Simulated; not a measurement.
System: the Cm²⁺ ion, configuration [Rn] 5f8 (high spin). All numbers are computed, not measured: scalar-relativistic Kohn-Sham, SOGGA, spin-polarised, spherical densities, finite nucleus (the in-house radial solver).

```
Z 96
configuration [Rn] 5f8
relativity scalar-relativistic
functional sogga,pbe
spin polarised
nucleus finite rms 5.8153 fm
c 137.035999084
```

Wanted: the number of electrons inside radius r (solid) and the radial density 4πr²ρ (dashed).

The count levels off at 94 electrons. Half of them lie within 0.327 bohr, 90 % within 1.30 bohr and 99 % within 2.49 bohr. The radial density has minima at 0.0161, 0.0701 and 0.195 bohr, where the count stands at 1.8, 10.8 and 30.1; these part the shells that the density resolves.

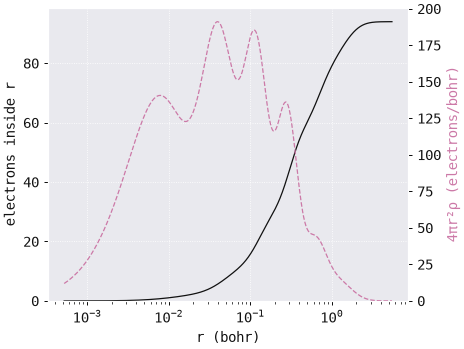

The run behind this took 0.34 s (wall time) on one thread (processor not recorded).
